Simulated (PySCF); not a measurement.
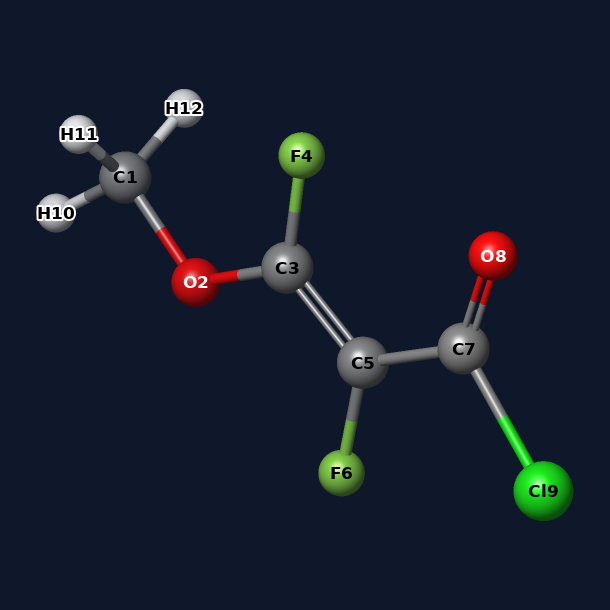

The geometry was computed by an optimisation with PBE0-D3(BJ)/def2-SVP. No frequency run is at hand to confirm it as a minimum. Properties computed with B3LYP/pcJ-1 indirect spin-spin coupling, non-relativistic, gas phase (PySCF 2.14.0). Isotopes: 13C, 19F, 1H, 17O.

Give the spin–spin coupling constants of these pairs, with the number of bonds between them: C3/F4, C5/F6, O2/F4, C3/F6, F4/C5, F6/C7, C1/F4, O2/F6, F4/C7, F4/F6, F6/O8.

| pair | bonds apart | J (Hz) |
| --- | --- | --- |
| C3, F4 | 1 | −386.9 |
| C5, F6 | 1 | −304.8 |
| O2, F4 | 2 | 40.6 |
| C3, F6 | 2 | 36.5 |
| F4, C5 | 2 | 31.3 |
| F6, C7 | 2 | 30.1 |
| C1, F4 | 3 | 17.9 |
| O2, F6 | 3 | −9.2 |
| F4, C7 | 3 | −9.5 |
| F4, F6 | 3 | −145.3 |
| F6, O8 | 3 | 12.9 |

Density functionals are unreliable for couplings to fluorine, so those rows may be far off.

Time and hardware: the B3LYP/pcJ-1 indirect spin-spin coupling run behind this (12 atoms in its input) took 60 s (wall time) on one thread of Arm Neoverse V2, with a peak memory of 1.1 GiB. The host was shared, so the time is rough.
